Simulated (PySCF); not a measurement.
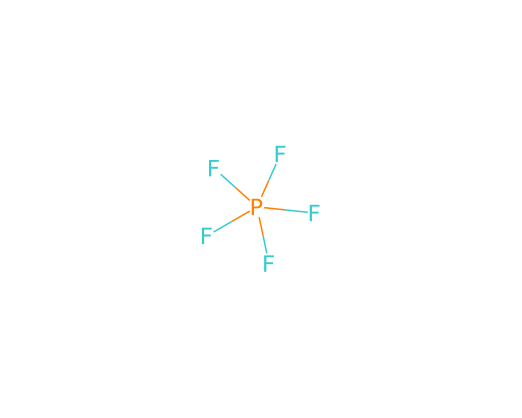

Source: calculation with PySCF.

Give its SMILES.

Answer. FP(F)(F)(F)F

Give the formula, hydrogens included.

Answer. PF5.

An optimisation with PBE0-D3(BJ)/def2-SVP gave a structure of which point group?

Answer. D3h.

Timing: the PBE0-D3(BJ)/def2-SVP geometry optimisation behind this (6 atoms in its input) took 42 s of wall time on one thread of Intel Xeon Platinum 8259CL, with a peak memory of 0.38 GiB. The host was shared, so the time is rough.
